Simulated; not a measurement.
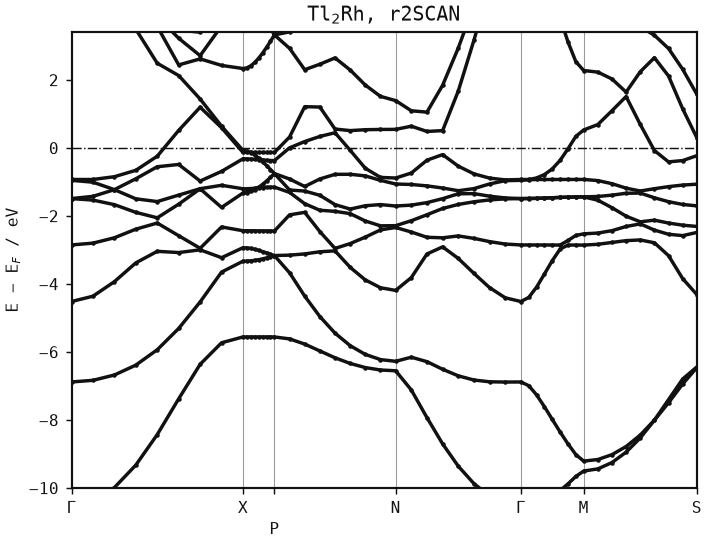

Describe the figure.

Band structure of Tl$_{2}$Rh, space group I4/mmm, 3 atoms in the cell. DFT with r2SCAN, PAW plane waves, no spin polarisation, 11×11×6 k mesh, Fermi-Dirac smearing of 0.1 eV. Energies are counted from the Fermi level. The path runs straight from each named point to the next.

A metal: 2 bands cross the Fermi level along this path. At M the nearest levels lie 0.93 eV below and 0.53 eV above the Fermi level.

The structure was built from a prototype or by substitution, so it need not be a known phase. Spin-orbit coupling is left out, which matters for Tl.

The run behind this (3 atoms in its input) took 37 s of wall time on one thread (processor not recorded). The program was a development build.
